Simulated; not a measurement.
# Calculations on CH₆ClSn

**1. Relaxation**

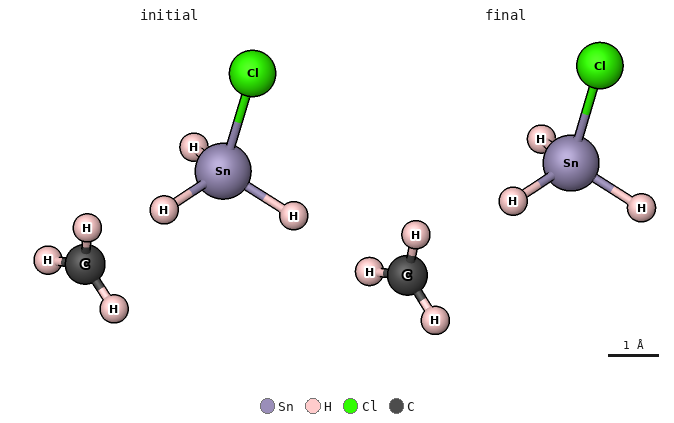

The structure of CH6ClSn (multiplicity 2) before (left) and after (right) a relaxation, at one scale.

Style: ball-and-stick. Shown from a free direction.

The run was meant to prepare an end point of a later path (reaction) calculation, from a guessed geometry; whether the relaxed structure still is that end point isn't judged here.

The calculation used UKS BHLYP/def2-SVP. (collinear spin; force threshold 0.03 eV/Å; at most 50 steps)

Question: Describe what moved and what it gained.

Answer: The energy falls by 4.67 kJ/mol in 7 accepted moves (9 points after the start). Largest force component: 0.44 eV/Å at the start, 0.024 eV/Å at the end. The line search rejected the trial steps at points 3, 7 of the run, counted from 0. The forces were under the threshold at step 5 (counted from 0), but the run went on from there. An H atom moves most after the best rigid fit: 0.46 Å. Largest moves by element: H 0.46 Å, C 0.43 Å, Sn 0.32 Å, Cl 0.30 Å. Near-neighbour distances that change, for instance: H–Sn 1.730 → 1.699 Å.

Limits of the set-up: the start holds two separate molecules, 2.3 Å apart at their closest, whose relative position is a soft coordinate and is computed without a dispersion correction.

**2. Relaxation**

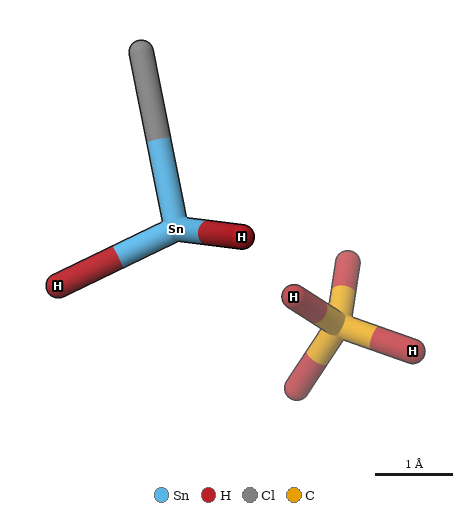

Starting structure of CH₆ClSn (multiplicity 2). Style: stick. Shown from a free direction.

The run was meant to prepare an end point of a later path (reaction) calculation, from a guessed geometry; whether the relaxed structure still is that end point isn't judged here.

These are results of an electronic-structure code, UKS BHLYP/def2-SVP, not measurements.

Input
```yaml
crystal:
  periodic: [false, false, false]
  atoms:
    - { symbol: Sn, position_ang: [0.026599, -0.044843, -0.367044] }
    - { symbol: H, position_ang: [-0.008377, 0.013152, 2.576092] }
    - { symbol: H, position_ang: [1.604597, 0.050413, -1.05136] }
    - { symbol: Cl, position_ang: [-1.094132, 1.896212, -1.138063] }
    - { symbol: H, position_ang: [-0.844992, -1.363853, -1.051167] }
    - { symbol: C, position_ang: [-0.000694, 0.000993, 3.677852] }
    - { symbol: H, position_ang: [-0.556578, -0.870137, 4.027007] }
    - { symbol: H, position_ang: [1.031986, -0.050378, 4.025249] }
    - { symbol: H, position_ang: [-0.472109, 0.915139, 4.041634] }
magnetization:
  spin_polarized: true
  initial_magnetization: 1
basis:
  gaussian: { orbitals: def2-SVP }
hamiltonian:
  xc: { name: BHLYP }
relax:
  f_tol: 0.03
  max_steps: 50
```

Command:
```bash
dft run input.yaml --threads 4 --pin off --max-ram 5120MiB --backend cpu --events-out ev --progress --plain --runs-dir out
```

Question: What does the optimiser find from here?

Answer: The largest moves after the best rigid fit, 0.44 Å, are those of Sn1 and Cl4. By element the largest moves are Sn 0.44 Å, Cl 0.44 Å, H 0.42 Å, C 0.33 Å. Some distances before and after: H2–C6 1.102 → 1.091 Å. After 5 geometry steps the energy has fallen by 3.78 kJ/mol. The largest force component goes from 0.37 to 0.027 eV/Å. Cost: 10 s on 4 threads of Arm Neoverse V2, with other jobs on the host, peak memory 0.25 GiB.

Final geometry:

```xyz
9

Sn    0.0145   -0.0237   -0.8045
H     0.0168   -0.0308    2.9202
H     1.6012    0.0701   -1.4687
Cl   -1.1062    1.9174   -1.5754
H    -0.8603   -1.3509   -1.4685
C     0.0076   -0.0135    4.0114
H    -0.5517   -0.8729    4.3850
H     1.0319   -0.0556    4.3856
H    -0.4675    0.9066    4.3552
```

The end point in the same view:

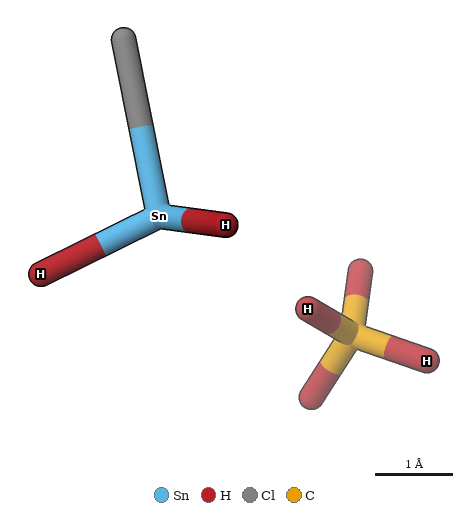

Limits of the set-up: the start holds two separate molecules, 2.9 Å apart at their closest, whose relative position is a soft coordinate and is computed without a dispersion correction.

**3. Path**

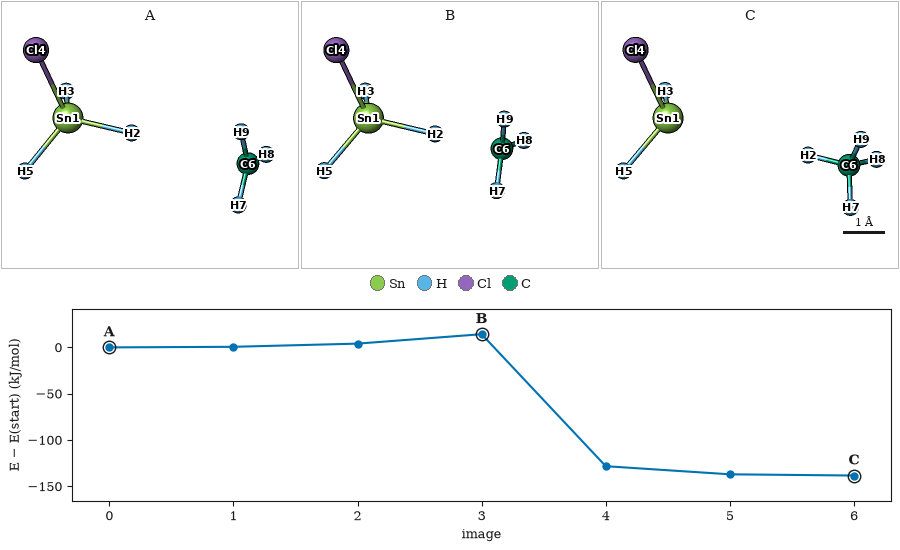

A search for the minimum-energy path of CH6ClSn (multiplicity 2), made up at the start of SnH$_{3}$Cl and CH3 by the nudged elastic band. Images are numbered from 0 (start) to 6 (end). Frames A to C are images 0, 3, 6. Style: ball-and-stick. Shown from a free direction.

Level of theory: UKS BHLYP/def2-SVP. Set-up: 5 movable images; climbing image; force threshold 0.05 eV/Å; iteration limit 60; starting path through a guess of the saddle point.

### Describe the mechanism and the energy profile.

The highest point, image 3, lies 14.2 kJ/mol above the start and 152.5 kJ/mol above the end; the end is at −138.3 kJ/mol relative to the start. A hydrogen atom shifts from one atom to another. Breaking: Sn1–H2 (1.70 → 1.78 at the top → 3.72 Å). Forming: H2–C6 (3.10 → 1.79 at the top → 1.09 Å). The band converged in 20 iterations. The largest component of the band force went from 3.7 to 0.036 eV/Å. The climbing image converged on the top of the path. Its vibrational analysis gives 2 imaginary modes over 30i cm⁻¹, so it isn't confirmed as a transition state.

Limits of the set-up: the start holds two separate molecules, 3.1 Å apart at their closest, whose relative position is a soft coordinate and is computed without a dispersion correction.

Cost: 2.8 min on 4 threads of Arm Neoverse V2, on a shared host, peak memory 0.27 GiB.
